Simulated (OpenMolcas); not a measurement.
# FNO-MP2/cc-pCVTZ (RICD fitting, virtual fraction 0.6) run of NaCl (SMILES [Na][Cl])

Aim: the energy change on altering one bond length of NaCl at FNO-MP2/cc-pCVTZ (RICD fitting, virtual fraction 0.6), from 2 runs. 

The results are computed with OpenMolcas 26.06.

## 1. Starting point

NaCl: 2 atoms, total charge 0, spin state singlet. As SMILES, `[Na][Cl]`. The shape is that of a PBE0-D4/def2-TZVP optimisation.

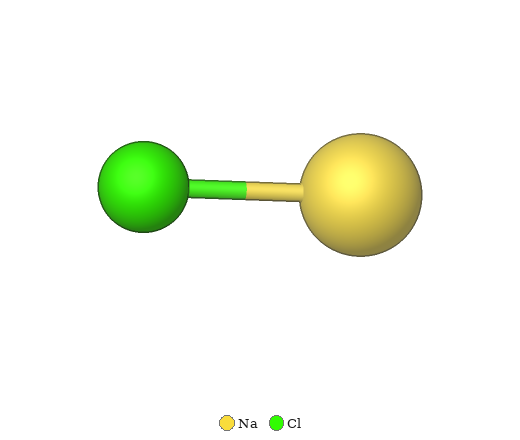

The structure, seen from a chosen angle (sodium yellow, chlorine green).

## 2. A single-point energy at FNO-MP2/cc-pCVTZ (RICD fitting, virtual fraction 0.6)

Input file job.input:

```
* ClNa FNO-MP2

&GATEWAY
 BasLib
 $CurrDir
 Coord
 2
 bohr
 Na    -1.87007297     0.57466571    -0.97698841
 Cl     1.92581989    -0.68823825     0.98454731
 Basis
 cc-pCVTZ
 Group
 NoSym
 RICD

&SEWARD

&SCF
 PrOrbitals
 0

&MBPT2
 FNOMP2
 0.6
 DoMP2
 Frozen
 6
```

The basis set cc-pCVTZ is read from a file made from the Basis Set Exchange's data (not shown).

Run with:

```sh
export MOLCAS_MEM=1860
pymolcas job.input > job.log
```

The log of the run:

```text
--- Start Module: gateway ---
[...]
--- Stop Module: gateway /rc=_RC_ALL_IS_WELL_ ---
[...]
      Basis functions          118
[...]
--- Start Module: scf ---
[...]
       Convergence after   9 Iterations
[...]
::    Total SCF energy                               -621.4544743332
[...]
      Total spin, S                                     0.0000000000
[...]
      Total electronic charge=   28.000000
      Total            charge=   -0.000000
[...]
      Dipole Moment (debye):
      Origin of the operator (angstrom)=    0.2223   -0.0991    0.1093
                   X= -7.7913E+00               Y=  2.5922E+00               Z= -4.0262E+00           Total=  9.1452E+00
      Quadrupole Moment (debye*angstrom):
[...]
--- Stop Module: scf /rc=_RC_ALL_IS_WELL_ ---
[...]
--- Start Module: mbpt2 ---
[...]
WARNING!
Default frozen orbitals as non valence orbitals is overwritten by user input.
Default values:   7
[...]
       Reference weight ( Cref**2 )         =        0.90906
::    Total MBPT2 energy                             -621.9210948155
[...]
--- Stop Module: mbpt2 /rc=_RC_ALL_IS_WELL_ ---
[...]
```

Wall time 6.6 s (1 thread of Arm Neoverse V1, shared host); peak memory 0.092 GiB.

## 3. The distorted shape at the same level

Input file job.input:

```
* ClNa FNO-MP2
&GATEWAY
BasLib=$CurrDir
Coord
2
bohr
Na    -2.81908398     0.89040493    -1.46739123
Cl     1.92581989    -0.68823825     0.98454731
Basis=cc-pCVTZ
Group=NoSym
RICD
&SEWARD
&SCF
PrOrbitals=0
&MBPT2
FNOMP2=0.6
DoMP2
Frozen=6
```

The basis set cc-pCVTZ is read from a file made from the Basis Set Exchange's data (not shown).

Run with:

```sh
export MOLCAS_MEM=1860
pymolcas job.input > job.log
```

The log of the run:

```text
--- Start Module: gateway ---
[...]
--- Stop Module: gateway /rc=_RC_ALL_IS_WELL_ ---
[...]
      Basis functions          118
[...]
--- Start Module: scf ---
[...]
       Convergence after   9 Iterations
[...]
::    Total SCF energy                               -621.4346520326
[...]
      Total spin, S                                     0.0000000000
[...]
      Total electronic charge=   28.000000
      Total            charge=   -0.000000
[...]
      Dipole Moment (debye):
      Origin of the operator (angstrom)=    0.0231   -0.0328    0.0063
                   X= -1.0097E+01               Y=  3.3594E+00               Z= -5.2177E+00           Total=  1.1852E+01
      Quadrupole Moment (debye*angstrom):
[...]
--- Stop Module: scf /rc=_RC_ALL_IS_WELL_ ---
[...]
--- Start Module: mbpt2 ---
[...]
WARNING!
Default frozen orbitals as non valence orbitals is overwritten by user input.
Default values:   7
[...]
       Reference weight ( Cref**2 )         =        0.90824
::    Total MBPT2 energy                             -621.8999554379
[...]
--- Stop Module: mbpt2 /rc=_RC_ALL_IS_WELL_ ---
[...]
```

It took 6.3 s on 1 thread of Arm Neoverse V1, shared host; peak memory 0.092 GiB.

## 4. Outcome

Level: FNO-MP2/cc-pCVTZ (RICD fitting, virtual fraction 0.6), 6 core orbitals frozen.

| quantity | value |
| --- | --- |
| first shape: total energy | -621.92109 Eh |
| first shape: dipole moment (mean-field density) | 9.15 D |
| first shape: HOMO energy (Hartree–Fock orbitals) | -9.59 eV |
| first shape: LUMO energy (Hartree–Fock orbitals) | -0.44 eV |
| first shape: HOMO–LUMO gap (Hartree–Fock orbitals) | 9.15 eV |
| first shape: correlation energy (6 core orbitals frozen) | -466.6 mEh |
| distorted shape: total energy | -621.89996 Eh |
| distorted shape: dipole moment (mean-field density) | 11.85 D |
| distorted shape: HOMO energy (Hartree–Fock orbitals) | -8.83 eV |
| distorted shape: LUMO energy (Hartree–Fock orbitals) | -0.86 eV |
| distorted shape: HOMO–LUMO gap (Hartree–Fock orbitals) | 7.97 eV |
| distorted shape: correlation energy (6 core orbitals frozen) | -465.3 mEh |
| energy change with the Na1–Cl2 bond stretched from 2.358 to 2.947 Å | 0.575 eV |

**Reading.** With the Na1–Cl2 bond stretched from 2.358 to 2.947 Å the energy rises by 0.58 eV (13.3 kcal/mol). The first shape isn't relaxed at this level, so the change isn't measured from a minimum.
